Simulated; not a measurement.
# Geometry relaxation, with input and output: AlSi₂H₆Cl (part 1 of 2)

AlSi₂H₆Cl, computed with UKS PBE-D4/def2-SVP.

It belongs to a series of runs on one base structure; here: end point A relaxed.

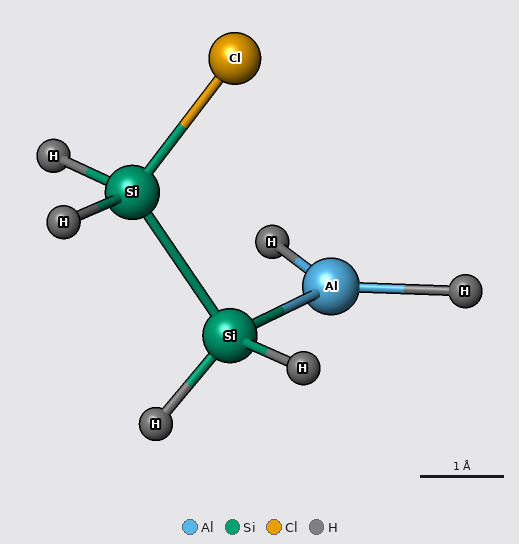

Figure 1. The starting structure (ball-and-stick view, seen at a tilt). Sticks mark near contacts.

Input:
```yaml
crystal:
  periodic: [false, false, false]
  atoms:
    - { symbol: Al, position_ang: [-1.8207, 0.4134, -0.8464] }
    - { symbol: Si, position_ang: [-0.1529, -0.9784, -0.1163] }
    - { symbol: Si, position_ang: [1.4253, 0.2485, 0.8228] }
    - { symbol: Cl, position_ang: [2.3003, 1.6075, -0.5707] }
    - { symbol: H, position_ang: [-2.2502, 0.5017, -2.4253] }
    - { symbol: H, position_ang: [-2.6364, 1.4047, 0.1871] }
    - { symbol: H, position_ang: [0.4347, -1.7086, -1.2565] }
    - { symbol: H, position_ang: [-0.6511, -1.909, 0.8607] }
    - { symbol: H, position_ang: [0.8989, 1.0062, 2.0163] }
    - { symbol: H, position_ang: [2.5353, -0.6373, 1.3312] }
magnetization:
  spin_polarized: true
basis:
  gaussian: { orbitals: def2-SVP }
hamiltonian:
  xc: pbe
  dispersion: d4
relax:
  f_tol: 0.02
  max_steps: 50
```

Run on 2 threads of Intel Xeon (Sapphire Rapids), 16 GiB of memory available, shared host.

Launch command:
```bash
dft run input.yaml --threads 2 --pin off --max-ram 3072MiB --backend cpu --events-out ev --progress --plain --runs-dir out
```

Output:
```
The last accepted step is kept in [file] (removed where the run ends without a failure and the disk answers)
Engine: dft, x86_64-unknown-linux-gnu
Functional definition: PBE
  parameter kappa = 0.804
  parameter beta = 0.06672455060314922
  exchange = pbe_x(kappa = kappa, mu = beta*pi^2/3)
  correlation = pbe_c(beta = beta)
1128 factors; their error is unknown
mean field evaluation 1: about -34942.7588 eV, gradient 1.4e1 eV
mean field evaluation 2: about -34943.7038 eV, gradient 9.0e0 eV
mean field evaluation 4: about -34944.3851 eV, gradient 5.5e-1 eV
mean field evaluation 8: about -34944.2998 eV, gradient 8.5e-2 eV
mean field evaluation 16: about -34944.2998 eV, gradient 1.5e-5 eV
mean field -34944.29982071 eV, -1284.1793323138 hartree, gradient 1.5e-5 eV, S^2 0.000000; 0 other end points of the search recorded, 0 dependent functions left out
the calculation of the forces begins
reference -34944.29986510 eV, -1284.1793339452 hartree; 32, 32 occupied and 70, 70 virtual orbitals, 1128 factors
relax step   1: F+E_penalty+E_count = -34944.56809366 eV  Δ(F+E_penalty+E_count) = +0.000e0 eV  max|allowed force component| = 1.700e0 eV/Å  Δτ_max = 0.0000 Å  (26 SCF iters, accepted)
these checks for a lower state are left out or cut short: starts, cluster_reference, orbital_swaps, neighbouring_geometries, increment
1128 factors; their error is unknown
mean field -34944.66019585 eV, -1284.1925758562 hartree, gradient 1.0e-5 eV, S^2 0.000000; 0 other end points of the search recorded, 0 dependent functions left out
[... from here on the field's lines of each further geometry are left out, up to the last ...]
relax step   2: F+E_penalty+E_count = -34944.92195433 eV  Δ(F+E_penalty+E_count) = -3.539e-1 eV  max|allowed force component| = 4.100e-1 eV/Å  Δτ_max = 0.1630 Å  (28 SCF iters, accepted)
relax step   3: F+E_penalty+E_count = -34944.95375397 eV  Δ(F+E_penalty+E_count) = -3.180e-2 eV  max|allowed force component| = 1.057e-1 eV/Å  Δτ_max = 0.1030 Å  (29 SCF iters, accepted)
relax step   4: F+E_penalty+E_count = -34944.96009512 eV  Δ(F+E_penalty+E_count) = -6.341e-3 eV  max|allowed force component| = 4.032e-2 eV/Å  Δτ_max = 0.0406 Å  (29 SCF iters, accepted)
relax step   5: F+E_penalty+E_count = -34944.96862586 eV  Δ(F+E_penalty+E_count) = -8.531e-3 eV  max|allowed force component| = 6.711e-2 eV/Å  Δτ_max = 0.1002 Å  (28 SCF iters, accepted)
relax step   6: F+E_penalty+E_count = -34944.98870751 eV  Δ(F+E_penalty+E_count) = -2.008e-2 eV  max|allowed force component| = 1.002e-1 eV/Å  Δτ_max = 0.1937 Å  (27 SCF iters, accepted)
relax step   7: F+E_penalty+E_count = -34945.01434871 eV  Δ(F+E_penalty+E_count) = -2.564e-2 eV  max|allowed force component| = 1.759e-1 eV/Å  Δτ_max = 0.1904 Å  (26 SCF iters, accepted)
relax step   8: F+E_penalty+E_count = -34945.05430824 eV  Δ(F+E_penalty+E_count) = -3.996e-2 eV  max|allowed force component| = 2.004e-1 eV/Å  Δτ_max = 0.1922 Å  (27 SCF iters, accepted)
relax step   9: F+E_penalty+E_count = -34945.11751342 eV  Δ(F+E_penalty+E_count) = -6.321e-2 eV  max|allowed force component| = 1.875e-1 eV/Å  Δτ_max = 0.1994 Å  (28 SCF iters, accepted)
relax step  10: F+E_penalty+E_count = -34945.19961774 eV  Δ(F+E_penalty+E_count) = -8.210e-2 eV  max|allowed force component| = 2.369e-1 eV/Å  Δτ_max = 0.1968 Å  (29 SCF iters, accepted)
relax step  11: F+E_penalty+E_count = -34945.24163791 eV  Δ(F+E_penalty+E_count) = -4.202e-2 eV  max|allowed force component| = 2.762e-1 eV/Å  Δτ_max = 0.1950 Å  (28 SCF iters, accepted)
relax step  12: F+E_penalty+E_count = -34945.25561927 eV  Δ(F+E_penalty+E_count) = -1.398e-2 eV  max|allowed force component| = 1.442e-1 eV/Å  Δτ_max = 0.0749 Å  (29 SCF iters, accepted)
relax step  13: F+E_penalty+E_count = -34945.26168057 eV  Δ(F+E_penalty+E_count) = -6.061e-3 eV  max|allowed force component| = 4.609e-2 eV/Å  Δτ_max = 0.0374 Å  (30 SCF iters, accepted)
relax step  14: F+E_penalty+E_count = -34945.27293565 eV  Δ(F+E_penalty+E_count) = -1.126e-2 eV  max|allowed force component| = 1.407e-1 eV/Å  Δτ_max = 0.1733 Å  (29 SCF iters, accepted)
relax step  15: F+E_penalty+E_count = -34945.27632351 eV  Δ(F+E_penalty+E_count) = -3.388e-3 eV  max|allowed force component| = 1.906e-1 eV/Å  Δτ_max = 0.1852 Å  (29 SCF iters, accepted)
relax step  16: F+E_penalty+E_count = -34945.27918774 eV  Δ(F+E_penalty+E_count) = -2.864e-3 eV  max|allowed force component| = 1.498e-1 eV/Å  Δτ_max = 0.0344 Å  (30 SCF iters, accepted)
relax step  17: F+E_penalty+E_count = -34945.28025877 eV  Δ(F+E_penalty+E_count) = -1.071e-3 eV  max|allowed force component| = 1.246e-1 eV/Å  Δτ_max = 0.0862 Å  (29 SCF iters, accepted)
relax step  18: F+E_penalty+E_count = -34945.28430789 eV  Δ(F+E_penalty+E_count) = -4.049e-3 eV  max|allowed force component| = 2.307e-2 eV/Å  Δτ_max = 0.0709 Å  (27 SCF iters, accepted)
relax step  19: F+E_penalty+E_count = -34945.28514584 eV  Δ(F+E_penalty+E_count) = -8.380e-4 eV  max|allowed force component| = 5.297e-2 eV/Å  Δτ_max = 0.0625 Å  (28 SCF iters, accepted)
relax step  20: F+E_penalty+E_count = -34945.28571838 eV  Δ(F+E_penalty+E_count) = -5.725e-4 eV  max|allowed force component| = 5.323e-2 eV/Å  Δτ_max = 0.0523 Å  (27 SCF iters, accepted)
relax step  21: F+E_penalty+E_count = -34945.28616290 eV  Δ(F+E_penalty+E_count) = -4.445e-4 eV  max|allowed force component| = 3.388e-2 eV/Å  Δτ_max = 0.0349 Å  (28 SCF iters, accepted)
relax step  22: F+E_penalty+E_count = -34945.28667491 eV  Δ(F+E_penalty+E_count) = -5.120e-4 eV  max|allowed force component| = 3.402e-2 eV/Å  Δτ_max = 0.0647 Å  (28 SCF iters, accepted)
relax step  23: F+E_penalty+E_count = -34945.28680001 eV  Δ(F+E_penalty+E_count) = -1.251e-4 eV  max|allowed force component| = 4.464e-2 eV/Å  Δτ_max = 0.0935 Å  (27 SCF iters, accepted)
relax step  24: F+E_penalty+E_count = -34945.28683899 eV  Δ(F+E_penalty+E_count) = -3.899e-5 eV  max|allowed force component| = 4.786e-2 eV/Å  Δτ_max = 0.0124 Å  (22 SCF iters, accepted)
the calculation of the forces begins
reference -34944.99755957 eV, -1284.2049737441 hartree; 32, 32 occupied and 70, 70 virtual orbitals, 1128 factors
relax step  25: F+E_penalty+E_count = -34945.28719259 eV  Δ(F+E_penalty+E_count) = -3.536e-4 eV  max|allowed force component| = 1.006e-2 eV/Å  Δτ_max = 0.0086 Å  (23 SCF iters, accepted)
1128 factors; their error is unknown
mean field evaluation 192: about -34944.9975 eV, gradient 9.5e-2 eV
```

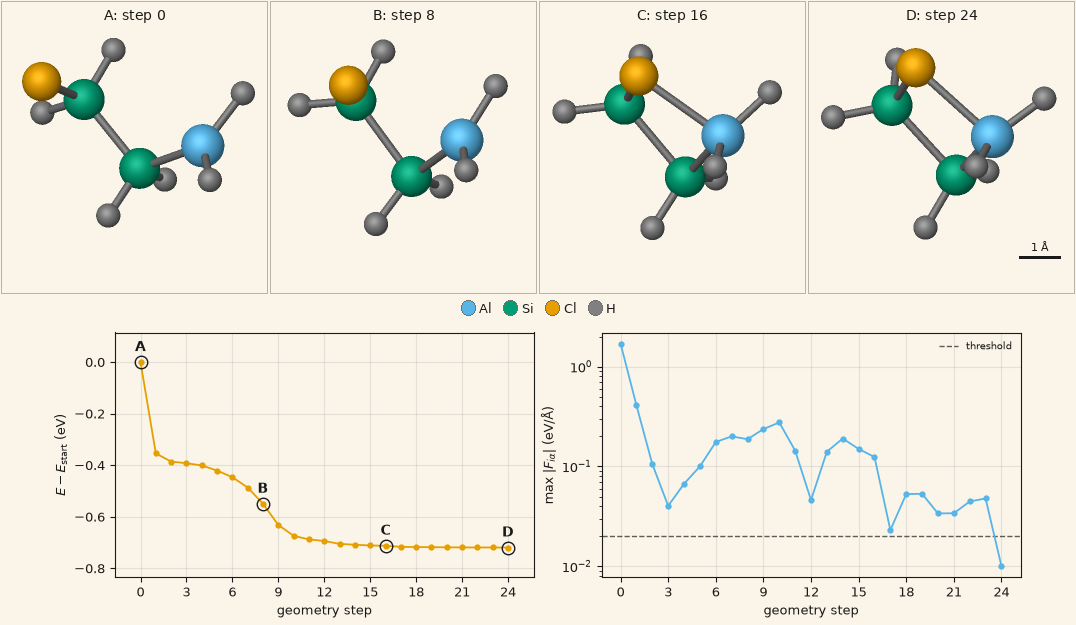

Figure 2. Frames of the relaxation (ball-and-stick view, seen at a tilt) above the curves, on which the letters mark them (the first geometry is step 0 here and step 1 in the log).

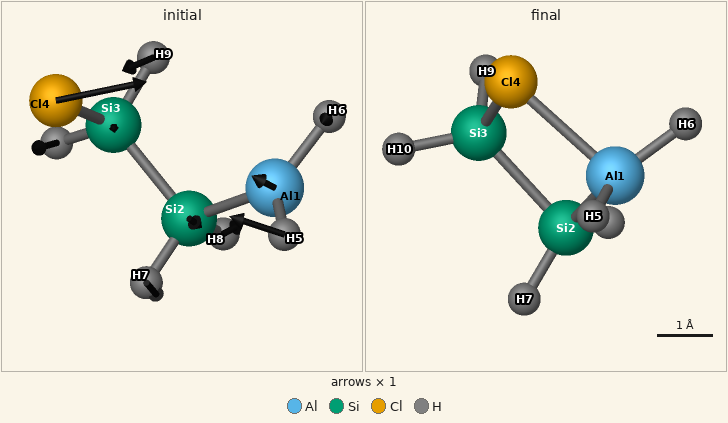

Figure 3. Before (left) and after (right) the relaxation, at one scale (ball-and-stick view, seen at a tilt). The black arrows give the displacements, at true length. After 24 geometry steps the energy has fallen by 0.719 eV. The largest force component goes from 1.7 to 0.01 eV/Å. Cl4 moves most after the best rigid fit: 1.70 Å. By element the largest moves are Cl 1.70 Å, H 1.27 Å, Al 0.54 Å, Si 0.42 Å. Distances before and after: Al1–Cl4 4.299 → 2.565 Å, Al1–Si2 2.292 → 2.489 Å, Si2–Si3 2.209 → 2.352 Å, Si2–H8 1.438 → 1.508 Å. New bonds form: Al1–Cl4 (4.30 → 2.57 Å). Among the angles that change: Al1–Si2–Si3 108.5° → 88.0°, Si2–Si3–Cl4 111.7° → 97.3°, Si2–Si3–H10 110.1° → 120.9°. (Atoms are counted from 1 in the order of the input.)

```
mean field -34944.99751644 eV, -1284.2049721592 hartree, gradient 8.4e-6 eV, S^2 0.000000; 1 other end points of the search recorded, 0 dependent functions left out
the calculation of the forces begins
reference -34944.99755957 eV, -1284.2049737441 hartree; 32, 32 occupied and 70, 70 virtual orbitals, 1128 factors
Total energy: -34945.28723571 eV, -1284.2156191461 hartree
Atom 0 at    -1.380166     0.715195    -1.012332 Å, force     0.007363    -0.003692     0.005461 eV/Å
Atom 1 at    -0.342687    -1.293230     0.029748 Å, force    -0.001344     0.010058    -0.003927 eV/Å
Atom 2 at     1.363867     0.108294     0.838018 Å, force    -0.001243    -0.003521    -0.000857 eV/Å
Atom 3 at     0.650134     1.978464    -0.083686 Å, force    -0.003475    -0.001695    -0.000583 eV/Å
Atom 4 at    -1.175483     0.907532    -2.587723 Å, force     0.000771    -0.001551     0.001247 eV/Å
Atom 5 at    -2.575460     1.404583    -0.201472 Å, force     0.000685    -0.001656    -0.000306 eV/Å
Atom 6 at     0.320864    -2.347339    -0.820838 Å, force    -0.001315    -0.000017    -0.000006 eV/Å
Atom 7 at    -0.966639    -1.970268     1.224116 Å, force    -0.000977    -0.000264    -0.000161 eV/Å
Atom 8 at     1.419439     0.452497     2.300484 Å, force    -0.000884     0.001695     0.001280 eV/Å
Atom 9 at     2.769331    -0.007026     0.316585 Å, force     0.000420     0.000642    -0.002149 eV/Å
Dipole moment:     0.322333    -0.173228     0.238899 e Å
```

Trajectory as extended XYZ (Å, eV, eV/Å), 25 frames, from step=1 to step=25:
```
10
Properties=species:S:1:pos:R:3:forces:R:3 step=1 energy=-34944.56809
Al   -1.8207    0.4134   -0.8464   -1.7003   1.4626  -0.7318
Si   -0.1529   -0.9784   -0.1163    0.0353  -0.6160  -1.0171
Si    1.4253    0.2485    0.8228    1.6949   0.9664   0.7808
Cl    2.3003    1.6075   -0.5707   -0.4184  -0.3552   0.3453
H    -2.2502    0.5017   -2.4253    0.1379  -0.0416   0.3760
H    -2.6364    1.4047    0.1871    0.2849  -0.3225  -0.2423
H     0.4347   -1.7086   -1.2565    0.2878  -0.3752  -0.3726
H    -0.6511   -1.9090    0.8607   -0.3894  -0.9084   1.0154
H     0.8989    1.0062    2.0163    0.0063   0.0894  -0.1279
H     2.5353   -0.6373    1.3312    0.0610   0.1007  -0.0258
10
Properties=species:S:1:pos:R:3:forces:R:3 step=2 energy=-34944.92195
Al   -1.9415    0.4847   -0.9294   -0.2279   0.2938  -0.0623
Si   -0.1760   -0.9841   -0.1662    0.1474  -0.1058  -0.1325
Si    1.5041    0.2036    0.8990    0.3375   0.4100   0.0683
Cl    2.2517    1.5656   -0.5238   -0.0156   0.0097  -0.0238
H    -2.3477    0.5474   -2.4812    0.0121   0.0018   0.0596
H    -2.6935    1.4111    0.1518    0.0415  -0.0584  -0.0743
H     0.4634   -1.7741   -1.2712    0.0612  -0.0952  -0.0647
H    -0.6234   -1.9307    0.8916   -0.2458  -0.3372   0.2421
H     0.9729    1.0381    2.0379   -0.0020  -0.1149   0.0098
H     2.6732   -0.6128    1.3945   -0.1082  -0.0038  -0.0221
10
Properties=species:S:1:pos:R:3:forces:R:3 step=3 energy=-34944.95375
Al   -1.9238    0.5163   -0.9221    0.0261  -0.1057  -0.0318
Si   -0.1704   -1.0298   -0.1512   -0.0049  -0.0075   0.0063
Si    1.5149    0.2465    0.8811   -0.0055  -0.0503   0.0541
Cl    2.2405    1.6155   -0.5453   -0.0871  -0.0625   0.0501
H    -2.3290    0.5761   -2.4673    0.0005   0.0437  -0.0313
H    -2.6806    1.4270    0.1532    0.0158   0.0349   0.0246
H     0.4868   -1.8351   -1.2464   -0.0200   0.0276   0.0043
H    -0.6860   -2.0120    0.8828    0.0149   0.0678  -0.0099
H     0.9665    1.0344    2.0428    0.0208  -0.0035  -0.0366
H     2.6644   -0.5901    1.3754    0.0394   0.0555  -0.0299
10
Properties=species:S:1:pos:R:3:forces:R:3 step=4 energy=-34944.96010
Al   -1.9212    0.5072   -0.9337    0.0329  -0.0176   0.0007
Si   -0.1707   -1.0311   -0.1473   -0.0030  -0.0403   0.0252
Si    1.5146    0.2377    0.8912   -0.0375  -0.0315   0.0095
Cl    2.2006    1.6086   -0.5488   -0.0376  -0.0049   0.0066
H    -2.3278    0.5927   -2.4788    0.0093   0.0123  -0.0116
H    -2.6606    1.4255    0.1498    0.0043   0.0180   0.0071
H     0.4826   -1.8337   -1.2458   -0.0012   0.0018   0.0149
H    -0.6876   -2.0054    0.8924   -0.0039   0.0353  -0.0268
H     0.9708    1.0271    2.0517    0.0091  -0.0065  -0.0006
H     2.6825   -0.5800    1.3721    0.0276   0.0333  -0.0251
10
Properties=species:S:1:pos:R:3:forces:R:3 step=5 energy=-34944.96863
Al   -1.8924    0.5074   -0.9407    0.0183   0.0589   0.0081
Si   -0.1730   -1.0530   -0.1366   -0.0171  -0.0671   0.0445
Si    1.5022    0.2286    0.8976   -0.0404  -0.0380  -0.0152
Cl    2.1018    1.6172   -0.5631   -0.0015   0.0413  -0.0331
H    -2.2946    0.6240   -2.4872    0.0219  -0.0117   0.0156
H    -2.6114    1.4377    0.1499    0.0062  -0.0014  -0.0133
H     0.4827   -1.8571   -1.2315    0.0125  -0.0155   0.0183
H    -0.7085   -2.0165    0.9026   -0.0051   0.0136  -0.0341
H     0.9671    1.0098    2.0648   -0.0061  -0.0092   0.0361
H     2.7093   -0.5495    1.3472    0.0112   0.0290  -0.0268
10
Properties=species:S:1:pos:R:3:forces:R:3 step=6 energy=-34944.98871
Al   -1.8243    0.5246   -0.9453    0.0071   0.1002   0.0042
Si   -0.1829   -1.1061   -0.1140   -0.0385  -0.0631   0.0490
Si    1.4709    0.2163    0.8989    0.0738  -0.0442  -0.0527
Cl    1.9127    1.6474   -0.5923   -0.0323   0.0012   0.0146
H    -2.2143    0.6775   -2.4943    0.0425  -0.0283   0.0448
H    -2.5177    1.4721    0.1511    0.0236  -0.0179  -0.0323
H     0.4871   -1.9157   -1.1951    0.0128  -0.0260   0.0151
H    -0.7528   -2.0538    0.9201    0.0123   0.0084  -0.0352
H     0.9500    0.9688    2.0896   -0.0090  -0.0067   0.0498
H     2.7545   -0.4824    1.2843   -0.0925   0.0763  -0.0573
```

The PBE-D4/def2-SVP relaxation behind this (10 atoms in its input) took 51 s of wall time on 2 threads of Intel Xeon Platinum 8488C (Sapphire Rapids). The machine was shared, and the program was a development build.
